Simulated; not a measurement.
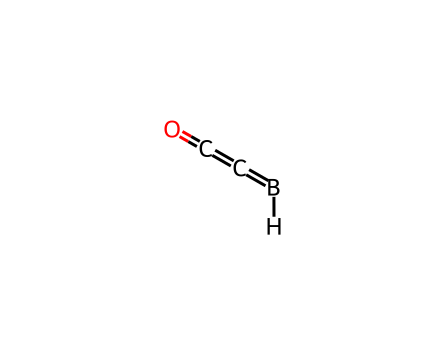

Structural formula above. The geometry was computed by an optimisation with PBE0-D4/def2-TZVP. No frequency run is at hand to confirm it as a minimum.

What does the molecule look like in three dimensions?

Formula C₂HBO. As SMILES it reads `B=C=C=O`. Among its groups: B–H bond. This geometry has C∞v symmetry. All atoms lie on one line. Coordination: 1 B linear; 2 C linear.

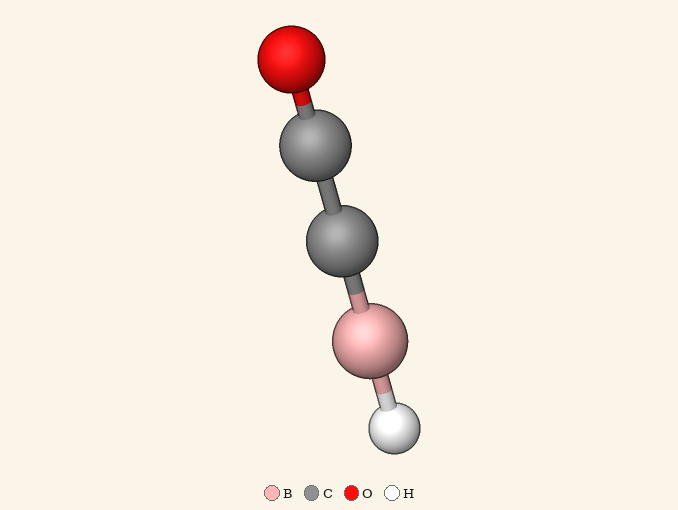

The PBE0-D4/def2-TZVP relaxation behind this (5 atoms in its input) took 9 s (wall time) on 2 threads of Intel Xeon Platinum 8223CL. The host was shared, and the program was a development build.
